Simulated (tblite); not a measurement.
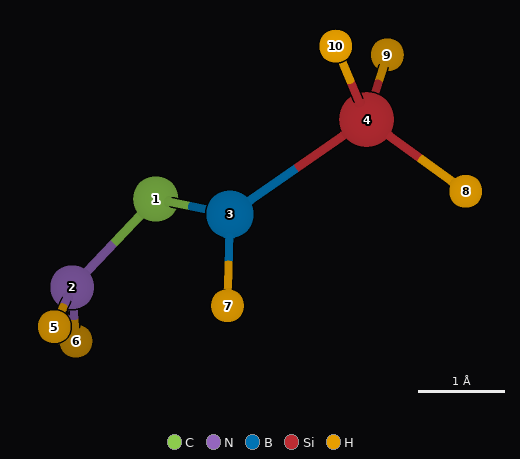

Fig. 1: The starting structure (ball-and-stick view, seen at a tilt; atoms are numbered from 1 in the order of the input). Bond lengths as drawn: B–C 1.60 Å, B–H 1.20 Å, B–Si 1.97 Å, C–N 1.42 Å, H–N 1.02 to 1.04 Å and H–Si 1.44 to 1.49 Å.

## Geometry relaxation of CH6BNSi (part 1 of 2)

System: CH6BNSi, SMILES N[C]B[SiH3].
Method: GFN2-xTB geometry optimisation, gas phase (tblite 0.8.0).

### What the program printed
```
step      E/eV     max force
  0    -296.66477    4.406
  1    -297.01924    2.285
  2    -297.20344    2.878
  3    -297.40067    1.793
  4    -297.56581    4.287
  5    -297.78352    1.814
  6    -298.07720    1.443
  7    -298.24082    1.720
  8    -298.38333    1.574
  9    -298.57568    1.000
 10    -298.67368    0.953
 11    -298.75496    1.266
 12    -298.86009    1.096
 13    -298.94192    0.879
 14    -298.98347    0.732
 15    -299.01916    0.533
 16    -299.03649    0.391
 17    -299.04732    0.376
 18    -299.06030    0.469
 19    -299.07335    0.586
 20    -299.09298    0.518
 21    -299.10773    0.360
 22    -299.12246    0.454
 23    -299.14046    0.595
 24    -299.15905    0.434
 25    -299.17208    0.303
 26    -299.18176    0.304
 27    -299.19518    0.375
 28    -299.20779    0.371
 29    -299.22294    0.354
 30    -299.23864    0.407
 31    -299.25444    0.383
 32    -299.26786    0.484
 33    -299.28345    0.326
 34    -299.29308    0.233
 35    -299.30523    0.266
 36    -299.31655    0.377
 37    -299.32561    0.193
 38    -299.33286    0.209
 39    -299.34018    0.226
 40    -299.34468    0.212
 41    -299.34815    0.205
 42    -299.35115    0.156
 43    -299.35504    0.227
 44    -299.36013    0.272
 45    -299.36468    0.190
 46    -299.36792    0.324
 47    -299.37023    0.156
 48    -299.37304    0.177
 49    -299.37577    0.177
 50    -299.37804    0.244
 51    -299.38064    0.266
 52    -299.38372    0.198
 53    -299.38685    0.219
 54    -299.38903    0.148
 55    -299.39009    0.065
 56    -299.39064    0.058
 57    -299.39111    0.062
 58    -299.39170    0.069
 59    -299.39247    0.088
 60    -299.39324    0.070
 61    -299.39375    0.052
 62    -299.39397    0.036
 63    -299.39403    0.029
 64    -299.39410    0.026
 65    -299.39419    0.040
 66    -299.39431    0.045
 67    -299.39443    0.030
 68    -299.39449    0.015
 69    -299.39451    0.012
 70    -299.39452    0.012
 71    -299.39454    0.015
 72    -299.39459    0.024
 73    -299.39471    0.039
 74    -299.39495    0.056
 75    -299.39539    0.072
 76    -299.39594    0.072
 77    -299.39646    0.055
 78    -299.39686    0.047
 79    -299.39720    0.053
 80    -299.39774    0.057
 81    -299.39827    0.067
 82    -299.39865    0.073
 83    -299.39902    0.086
 84    -299.39951    0.085
 85    -299.40034    0.084
 86    -299.40145    0.117
 87    -299.40277    0.117
 88    -299.40363    0.065
 89    -299.40378    0.095
 90    -299.40437    0.069
 91    -299.40463    0.061
 92    -299.40526    0.065
 93    -299.40560    0.062
 94    -299.40588    0.043
 95    -299.40599    0.026
 96    -299.40603    0.018
 97    -299.40606    0.017
 98    -299.40611    0.018
 99    -299.40617    0.022
100    -299.40621    0.018
101    -299.40625    0.014
102    -299.40628    0.015
103    -299.40630    0.014
104    -299.40630    0.008
105    -299.40631    0.004
```

### Trajectory as extended XYZ (Å, eV, eV/Å), 28 frames, from step=0 to step=105
```
10
Properties=species:S:1:pos:R:3:forces:R:3 step=0 energy=-296.66477
C    -0.8774   -0.1400    1.0979   -3.2370  -1.4810  -2.5970
N    -2.2175   -0.5384    0.8363    2.9450   1.3040  -0.1690
B     0.0003   -0.5448   -0.1813    0.3090   0.3870   0.6840
Si    1.8940   -0.0082   -0.3307   -0.9070  -0.6510  -0.3100
H    -2.3637   -1.2472    0.0932   -0.1790   0.4810   0.7850
H    -2.9043    0.2182    0.8450    0.0970  -0.6440   0.6150
H    -0.5815   -0.7420   -1.2130   -0.0630   0.0550   0.4540
H     2.1709    0.6136   -1.6506    0.1820  -0.0310   0.3130
H     2.1680    0.8797    0.7675    0.5240   0.3980   0.2550
H     2.6571   -1.2668   -0.2386    0.3280   0.1820  -0.0290
10
Properties=species:S:1:pos:R:3:forces:R:3 step=4 energy=-297.56581
C    -0.9260   -0.2151    0.7750   -2.9040   0.7260   1.2550
N    -2.1966   -0.4708    0.7552   -0.6900  -0.2370   1.1140
B     0.0265   -0.5072   -0.1100    2.8370  -0.7790  -3.1180
Si    1.8345   -0.0656   -0.3199    1.5420   0.3640   0.2710
H    -2.4257   -1.2550    0.2022   -0.8750  -1.2480   0.2870
H    -2.9224    0.1706    0.9522   -0.6690   0.8820   0.1560
H    -0.5820   -0.7017   -1.1409    0.3410   0.6460   0.1550
H     2.1919    0.6066   -1.6042   -0.0410  -0.0970   0.2440
H     2.2335    0.9026    0.7609    0.1040  -0.2650  -0.3600
H     2.7123   -1.2403   -0.2450    0.3560   0.0070  -0.0050
10
Properties=species:S:1:pos:R:3:forces:R:3 step=8 energy=-298.38333
C    -1.0527   -0.2174    0.5062    0.4280  -0.4880  -0.1180
N    -2.3158   -0.4820    0.7491   -0.0330  -0.2980   0.0230
B     0.1300   -0.5167   -0.1897   -1.2410   0.5130   0.8200
Si    1.9837   -0.0671   -0.2789   -0.4340  -0.2740  -0.1010
H    -2.6131   -1.3904    0.3797   -0.4560   0.4010   0.9310
H    -3.0081    0.2101    1.0584    0.3830  -0.3750  -0.5710
H    -0.5583   -0.5822   -1.1298    0.0940   0.2670  -1.1440
H     2.2204    0.5989   -1.5498    0.3000   0.2110  -0.3870
H     2.3229    0.9050    0.7287    0.3890   0.3230   0.4660
H     2.8372   -1.2340   -0.2484    0.5720  -0.2800   0.0800
10
Properties=species:S:1:pos:R:3:forces:R:3 step=12 energy=-298.86009
C    -1.1654   -0.3330    0.4115    0.1180  -0.4490   0.4130
N    -2.3831   -0.5458    0.7902   -0.1550   0.1130  -0.0300
B     0.0489   -0.4241   -0.2347    0.3700   0.1840  -1.0150
Si    2.0146   -0.0947   -0.2625   -0.1170   0.1890   0.0100
H    -2.8393   -1.4443    0.6948    0.1120  -0.2320   0.2520
H    -3.0189    0.2092    0.9980   -0.1600   0.2990  -0.0440
H    -0.4793   -0.4339   -1.3443    0.4170   0.1130   0.2580
H     2.3034    0.6175   -1.5661    0.0510  -0.2780   0.4120
H     2.4541    0.9252    0.7686   -0.0850  -0.5040  -0.3130
H     3.0110   -1.2519   -0.2298   -0.5520   0.5650   0.0580
10
Properties=species:S:1:pos:R:3:forces:R:3 step=16 energy=-299.03649
C    -1.1430   -0.4359    0.4441   -0.0240   0.0220  -0.3890
N    -2.3864   -0.5546    0.7899    0.0260  -0.0360   0.0710
B     0.0249   -0.3643   -0.3128   -0.0620  -0.0690   0.2650
Si    1.9702   -0.0794   -0.2625   -0.1510   0.0660  -0.0100
H    -2.8578   -1.4578    0.8142    0.1350   0.0340   0.1660
H    -3.0150    0.2349    0.9501    0.2850  -0.0530  -0.0380
H    -0.4087   -0.3892   -1.4079   -0.0750   0.0250  -0.2300
H     2.3362    0.5879   -1.5257    0.0820   0.0660  -0.1010
H     2.4682    0.8612    0.7487   -0.0180   0.0640   0.1960
H     2.9573   -1.1786   -0.2126   -0.1990  -0.1200   0.0700
10
Properties=species:S:1:pos:R:3:forces:R:3 step=20 energy=-299.09298
C    -1.1726   -0.5007    0.3588    0.0400   0.0340   0.0950
N    -2.3836   -0.5821    0.7994    0.1290   0.1050  -0.0040
B     0.0008   -0.3428   -0.3533    0.0950   0.0070  -0.5100
Si    1.9344   -0.0476   -0.2570    0.1840   0.0840   0.0120
H    -2.8569   -1.4622    0.9589   -0.0150  -0.1490   0.0460
H    -2.9560    0.2452    0.9249   -0.0680   0.0550   0.1080
H    -0.3726   -0.3423   -1.4882    0.0020  -0.0910   0.0680
H     2.3813    0.5883   -1.5202   -0.0220   0.0690   0.0480
H     2.4813    0.8409    0.7853   -0.1440   0.0770   0.0860
H     2.8899   -1.1726   -0.1829   -0.2000  -0.1920   0.0490
10
Properties=species:S:1:pos:R:3:forces:R:3 step=24 energy=-299.15905
C    -1.1395   -0.5427    0.2971    0.2830   0.1200  -0.1710
N    -2.3175   -0.5917    0.8173   -0.0580  -0.1080   0.1070
B    -0.0119   -0.3319   -0.4834   -0.0360   0.1820   0.2330
Si    1.9018    0.0278   -0.2559   -0.0540  -0.3060   0.0240
H    -2.7684   -1.4690    1.0899    0.0750   0.3070  -0.0480
H    -2.8594    0.2642    0.9183   -0.1300  -0.2010   0.1840
H    -0.3567   -0.3557   -1.5973   -0.0760  -0.1470  -0.4010
H     2.4251    0.6185   -1.5111    0.0830   0.0960   0.1860
H     2.4076    0.8393    0.8740   -0.1210   0.0440  -0.1240
H     2.6650   -1.2346   -0.1231    0.0330   0.0140   0.0090
10
Properties=species:S:1:pos:R:3:forces:R:3 step=28 energy=-299.20779
C    -1.1128   -0.5236    0.2649   -0.3620   0.0790   0.0160
N    -2.2746   -0.5865    0.8331    0.0180  -0.0650   0.0450
B    -0.0154   -0.2915   -0.5498   -0.2410  -0.0990  -0.2630
Si    1.8900    0.0049   -0.2503   -0.0250   0.1500  -0.0980
H    -2.7342   -1.4490    1.1315    0.3130   0.0550  -0.0820
H    -2.8564    0.2376    0.9638    0.0710   0.0630   0.0470
H    -0.3598   -0.3978   -1.6869    0.1240   0.0020   0.2050
H     2.4597    0.6542   -1.4640    0.0810  -0.0720   0.2210
H     2.3478    0.8529    0.8807   -0.1030  -0.1160  -0.1150
H     2.6019   -1.2771   -0.0973    0.1240   0.0030   0.0230
10
Properties=species:S:1:pos:R:3:forces:R:3 step=32 energy=-299.26786
C    -1.1286   -0.5172    0.1176   -0.3760   0.0460   0.3020
N    -2.1829   -0.5846    0.8656    0.0740   0.0700  -0.0320
B    -0.0895   -0.2403   -0.7485    0.2530  -0.1530   0.0160
Si    1.7941    0.0278   -0.2633   -0.0590  -0.2420   0.0080
H    -2.5360   -1.4319    1.3030    0.2200  -0.0690  -0.0880
H    -2.7572    0.2324    1.0422   -0.0690   0.1180   0.0530
H    -0.3125   -0.4513   -1.8717   -0.0240   0.0580  -0.3010
H     2.5861    0.6924   -1.3152    0.0270  -0.1030  -0.0840
H     2.1903    0.8163    0.9096   -0.1220   0.0510   0.2050
H     2.3823   -1.3194   -0.0136    0.0760   0.2240  -0.0800
10
Properties=species:S:1:pos:R:3:forces:R:3 step=36 energy=-299.31655
C    -1.1673   -0.4176    0.0611    0.3180   0.1100  -0.1700
N    -2.1494   -0.5430    0.8878    0.0600  -0.0470  -0.0360
B    -0.1064   -0.2812   -0.8237   -0.1380  -0.1130  -0.0440
Si    1.7622   -0.0028   -0.2699   -0.1240   0.2140   0.1260
H    -2.3723   -1.4494    1.2941   -0.1040   0.1640   0.0870
H    -2.7484    0.2400    1.1409   -0.0010  -0.1320   0.0570
H    -0.3189   -0.5002   -1.9615    0.0450   0.1060   0.0430
H     2.6422    0.6880   -1.2379   -0.0750  -0.1470  -0.0940
H     2.0493    0.8143    0.9350   -0.1540  -0.1370   0.0210
H     2.3550   -1.3239   -0.0002    0.1730  -0.0170   0.0100
10
Properties=species:S:1:pos:R:3:forces:R:3 step=40 energy=-299.34468
C    -1.1597   -0.3843    0.0390   -0.1150  -0.0840  -0.0190
N    -2.1221   -0.5311    0.8895    0.0360  -0.0590   0.0360
B    -0.1164   -0.3111   -0.8683    0.0570   0.1130   0.0370
Si    1.7279    0.0053   -0.2567    0.1200  -0.1480  -0.0930
H    -2.3335   -1.4294    1.3220    0.0530   0.0680  -0.0440
H    -2.7404    0.2246    1.1738    0.0980   0.0530  -0.0270
H    -0.3040   -0.4826   -2.0117    0.0030   0.0110  -0.0080
H     2.6428    0.6456   -1.2337   -0.1610  -0.0160   0.0270
H     1.9707    0.7879    0.9682   -0.1030   0.0100   0.0510
H     2.3808   -1.3008    0.0034    0.0120   0.0530   0.0400
10
Properties=species:S:1:pos:R:3:forces:R:3 step=44 energy=-299.36013
C    -1.1659   -0.3870   -0.0255    0.1230  -0.0450  -0.0630
N    -2.0585   -0.5233    0.8974    0.0020   0.0980  -0.0150
B    -0.1352   -0.2919   -0.9455   -0.0480  -0.0370  -0.0480
Si    1.6863   -0.0015   -0.2624   -0.1370   0.0390   0.2310
H    -2.2130   -1.4022    1.3761   -0.0110  -0.1510   0.0300
H    -2.6597    0.2333    1.2073    0.0300   0.1150   0.0020
H    -0.2836   -0.4909   -2.0910   -0.0100   0.0500   0.0190
H     2.6385    0.6306   -1.1863   -0.0130   0.0940  -0.0650
H     1.8303    0.7536    1.0069   -0.0440  -0.0080  -0.1270
H     2.3069   -1.2965    0.0486    0.1090  -0.1560   0.0340
10
Properties=species:S:1:pos:R:3:forces:R:3 step=48 energy=-299.37304
C    -1.1596   -0.3983   -0.0586    0.0230  -0.0070   0.0220
N    -2.0174   -0.5123    0.9012   -0.0050  -0.0320   0.0330
B    -0.1449   -0.2899   -0.9906    0.0290  -0.1100   0.0030
Si    1.6544   -0.0216   -0.2350    0.0080  -0.1140  -0.1350
H    -2.1514   -1.3911    1.3954   -0.0570   0.0380  -0.0300
H    -2.5960    0.2583    1.2241    0.0720   0.0180   0.0150
H    -0.2745   -0.4748   -2.1355    0.0020   0.0380  -0.0620
H     2.5947    0.6271   -1.1783   -0.0790   0.0270   0.1250
H     1.7248    0.7390    1.0230    0.0460   0.0640   0.0250
H     2.3158   -1.3123    0.0799   -0.0390   0.0760   0.0050
10
Properties=species:S:1:pos:R:3:forces:R:3 step=52 energy=-299.38372
C    -1.1423   -0.4329   -0.0726   -0.1830  -0.0310   0.0690
N    -1.9861   -0.5121    0.9076    0.0900   0.0040  -0.0700
B    -0.1530   -0.3162   -1.0275    0.0360  -0.0810  -0.0600
Si    1.6245   -0.0519   -0.2306   -0.0240   0.1330   0.1300
H    -2.1413   -1.3797    1.4153   -0.0500   0.0760  -0.0510
H    -2.5225    0.2898    1.2287    0.0800  -0.0460   0.0520
H    -0.2627   -0.4423   -2.1838   -0.0260  -0.0120   0.0260
H     2.5435    0.6438   -1.1436    0.0650   0.0470  -0.0200
H     1.6752    0.7387    1.0230    0.0030  -0.0620  -0.0800
H     2.3106   -1.3130    0.1091    0.0080  -0.0290   0.0040
```

The GFN2-xTB geometry optimisation behind this (10 atoms in its input) needed 2.3 s of wall time on one thread of Arm Neoverse N1. The host was shared with other jobs.
